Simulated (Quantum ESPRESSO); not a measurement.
# Band gap under strain: honeycomb BAs monolayer

Runs of a honeycomb BAs monolayer, by PBE in Quantum ESPRESSO; each point is a run of its own.

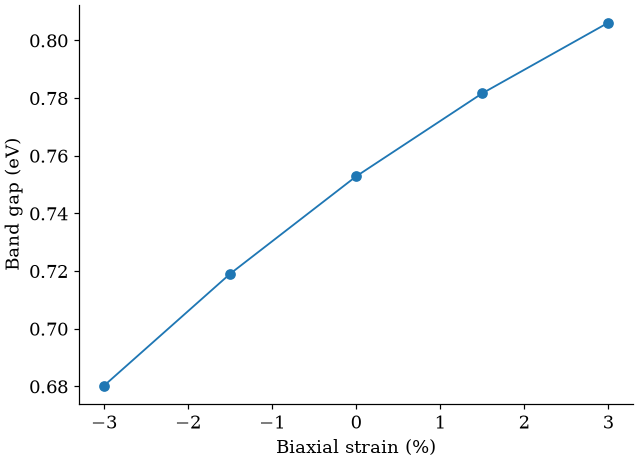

The gap is 0.75 eV in the starting cell, from which the strain counts, 0.68 eV at −3 % and 0.81 eV at +3 %. The gaps are taken between the mesh's k-points, so a finer mesh can make them a little smaller.

Unless a measurement is named, the values are calculated.

Run time: 2.5 min on 2 MPI ranks of Intel Xeon Platinum 8259CL at 2.50GHz (Skylake/Cascade Lake), shared host (Quantum ESPRESSO, whole script of 5 runs, PBE, BAs, k-mesh 12×12×1, cutoff 40 Ry).

[This study's Quantum ESPRESSO runs used version 7.5.]
